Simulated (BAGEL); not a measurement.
**CH3AlF2S (SMILES C[S][Al]([F])[F]) at HF/cc-pVDZ (density fitting with qzvpp-jkfit)**

What is the vertical ionisation energy of CH3AlF2S at HF/cc-pVDZ (density fitting with qzvpp-jkfit)? 

The calculation is run with BAGEL 1.2.2.

30 further runs of the same task are left out: 30 set aside as unsound or not needed.

## 1. The structure to begin with

The species is CH3AlF2S (8 atoms), meant as a singlet with charge 0. As SMILES, `C[S][Al]([F])[F]`. The shape is that of a PBE0-D4/def2-TZVP optimisation.

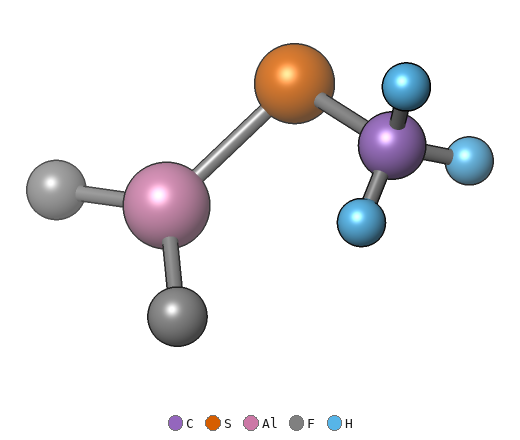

The structure, seen from a chosen angle (carbon purple, sulfur orange, aluminium pink, fluorine grey, hydrogen blue).

## 2. A single-point energy at HF/cc-pVDZ (density fitting with qzvpp-jkfit)

Contents of hf.json:

```json
{ "bagel": [

{
  "title": "molecule",
  "basis": "cc-pvdz.json",
  "df_basis": "qzvpp-jkfit",
  "angstrom": true,
  "geometry": [
    { "atom": "C", "xyz": [      -0.685200,      -0.191000,       1.173500 ] },
    { "atom": "S", "xyz": [       0.485100,      -1.211200,       0.207700 ] },
    { "atom": "Al", "xyz": [       0.908100,       0.103300,      -1.431700 ] },
    { "atom": "F", "xyz": [       1.930400,      -0.347100,      -2.628200 ] },
    { "atom": "F", "xyz": [       0.210100,       1.587700,      -1.506300 ] },
    { "atom": "H", "xyz": [      -1.638200,      -0.714900,       1.221000 ] },
    { "atom": "H", "xyz": [      -0.283000,      -0.075000,       2.178400 ] },
    { "atom": "H", "xyz": [      -0.835000,       0.791100,       0.729900 ] }
  ]
},

{ "title": "hf" },

{ "title": "print", "file": "orbitals.molden", "orbitals": true }

]}
```

The basis set cc-pVDZ is read from a file made from the Basis Set Exchange's data (not shown).

The run is started by

```console
BAGEL_NUM_THREADS=1 BAGEL hf.json > hf.out
```

Standard output:

```text
* using 1 threads per process

  ===============================================================
  ===============================================================

  *** Geometry ***

  { "atom" : "C", "xyz" : [     -1.294840,     -0.360938,      2.217594 ] },
  { "atom" : "S", "xyz" : [      0.916706,     -2.288836,      0.392496 ] },
  { "atom" : "Al", "xyz" : [      1.716060,      0.195209,     -2.705521 ] },
  { "atom" : "F", "xyz" : [      3.647927,     -0.655924,     -4.966578 ] },
  { "atom" : "F", "xyz" : [      0.397031,      3.000318,     -2.846494 ] },
  { "atom" : "H", "xyz" : [     -3.095749,     -1.350965,      2.307356 ] },
  { "atom" : "H", "xyz" : [     -0.534792,     -0.141729,      4.116579 ] },
  { "atom" : "H", "xyz" : [     -1.577921,      1.494962,      1.379311 ] },

  Number of auxiliary basis functions:      539

  Since a DF basis is specified, we compute 2- and 3-index integrals:
    o Being stored without compression. Storage requirement is 0.037 GB

  Number of basis functions:       93
  Number of electrons      :       56

    * METHOD: MOLECULE                             0.31

  *** RHF ***

  === Nuclear Repulsion ===
   277.5319790367

      * DIIS with orbital gradients will be used.

  === RHF iteration (cc-pvdz.json) ===
      0       -877.85076153          0.01577128           0.11
      1       -878.02886965          0.01029458           0.11
      2       -878.13658712          0.00116191           0.11
      3       -878.13827812          0.00030851           0.13
      4       -878.13837352          0.00008951           0.11
      5       -878.13838901          0.00002938           0.10
      6       -878.13839150          0.00000841           0.10
      7       -878.13839171          0.00000206           0.10
      8       -878.13839172          0.00000076           0.10
      9       -878.13839172          0.00000026           0.10
     10       -878.13839172          0.00000008           0.11
     11       -878.13839172          0.00000003           0.10
     12       -878.13839172          0.00000001           0.10
    * SCF iteration converged.

    * Permanent dipole moment:
           (    0.559395,    -0.055617,    -0.789281) a.u.

    * METHOD: HF                                   1.63

    * METHOD: PRINT                                0.01

  ===============================================================
```

It took 2.8 s on 1 thread of Intel Xeon Platinum 8488C (Sapphire Rapids), shared host; peak memory 0.15 GiB.

## 3. The doublet cation at the same level

Contents of input.json:

```json
{ "bagel": [

{
  "title": "molecule",
  "basis": "cc-pvdz.json",
  "df_basis": "qzvpp-jkfit",
  "angstrom": true,
  "geometry": [
    { "atom": "C", "xyz": [      -0.685200,      -0.191000,       1.173500 ] },
    { "atom": "S", "xyz": [       0.485100,      -1.211200,       0.207700 ] },
    { "atom": "Al", "xyz": [       0.908100,       0.103300,      -1.431700 ] },
    { "atom": "F", "xyz": [       1.930400,      -0.347100,      -2.628200 ] },
    { "atom": "F", "xyz": [       0.210100,       1.587700,      -1.506300 ] },
    { "atom": "H", "xyz": [      -1.638200,      -0.714900,       1.221000 ] },
    { "atom": "H", "xyz": [      -0.283000,      -0.075000,       2.178400 ] },
    { "atom": "H", "xyz": [      -0.835000,       0.791100,       0.729900 ] }
  ]
},

{
  "title": "uhf",
  "charge": 1,
  "nopen": 1
},

{
  "title": "print",
  "file": "orbitals.molden",
  "orbitals": true
}

]}
```

The basis set cc-pVDZ is read from a file made from the Basis Set Exchange's data (not shown).

The run is started by

```console
BAGEL_NUM_THREADS=1 BAGEL input.json > input.out
```

Standard output:

```text
* using 1 threads per process

  ===============================================================
  ===============================================================

  *** Geometry ***

  { "atom" : "C", "xyz" : [     -1.294840,     -0.360938,      2.217594 ] },
  { "atom" : "S", "xyz" : [      0.916706,     -2.288836,      0.392496 ] },
  { "atom" : "Al", "xyz" : [      1.716060,      0.195209,     -2.705521 ] },
  { "atom" : "F", "xyz" : [      3.647927,     -0.655924,     -4.966578 ] },
  { "atom" : "F", "xyz" : [      0.397031,      3.000318,     -2.846494 ] },
  { "atom" : "H", "xyz" : [     -3.095749,     -1.350965,      2.307356 ] },
  { "atom" : "H", "xyz" : [     -0.534792,     -0.141729,      4.116579 ] },
  { "atom" : "H", "xyz" : [     -1.577921,      1.494962,      1.379311 ] },

  Number of auxiliary basis functions:      539

  Since a DF basis is specified, we compute 2- and 3-index integrals:
    o Being stored without compression. Storage requirement is 0.037 GB

  Number of basis functions:       93
  Number of electrons      :       56

    * METHOD: MOLECULE                             0.42

  *** Open-shell HF ***

  === Nuclear Repulsion ===
   277.5319790367

      * DIIS with orbital gradients will be used.

  === UHF iteration (cc-pvdz.json) ===
      0       -877.44062295          0.03526995           0.20
      1       -877.66096296          0.02352675           0.20
      2       -877.74574905          0.01438136           0.20
      3       -877.80355249          0.00134270           0.20
      4       -877.80449468          0.00049219           0.20
      5       -877.80463536          0.00017850           0.20
      6       -877.80466936          0.00006169           0.21
      7       -877.80467325          0.00001918           0.21
      8       -877.80467418          0.00000487           0.20
      9       -877.80467442          0.00000275           0.20
     10       -877.80467453          0.00000107           0.20
     11       -877.80467462          0.00000049           0.20
     12       -877.80467464          0.00000031           0.20
     13       -877.80467466          0.00000020           0.21
     14       -877.80467467          0.00000013           0.21
     15       -877.80467467          0.00000009           0.20
     16       -877.80467467          0.00000006           0.20
     17       -877.80467467          0.00000004           0.20
     18       -877.80467467          0.00000002           0.20
     19       -877.80467467          0.00000001           0.20
     20       -877.80467467          0.00000001           0.20
    * SCF iteration converged.

    * S^2 (UHF) is 0.7604

    * Permanent dipole moment:
           (    1.031585,     1.105689,    -2.377938) a.u.

    * METHOD: UHF                                  4.47

    * METHOD: PRINT                                0.01

  ===============================================================
```

It took 6 s on 1 thread of Intel Xeon Platinum 8488C (Sapphire Rapids), shared host; peak memory 0.15 GiB.

## 4. Summary of results

Level: HF/cc-pVDZ (density fitting with qzvpp-jkfit).

```
                                          quantity          value
                    singlet CH3AlF2S: total energy  -878.13839 Eh
                   singlet CH3AlF2S: dipole moment         2.46 D
                     singlet CH3AlF2S: HOMO energy      -10.42 eV
                     singlet CH3AlF2S: LUMO energy        2.32 eV
                   singlet CH3AlF2S: HOMO–LUMO gap       12.74 eV
                      doublet cation: total energy  -877.80467 Eh
                              doublet cation: ⟨S²⟩          0.760
vertical ionisation energy (to the doublet cation)       9.081 eV
```

**Reading.** Removing an electron at fixed nuclei costs 9.08 eV (209 kcal/mol). The negative HOMO energy of the first species, 10.42 eV, lies 1.33 eV above that difference.
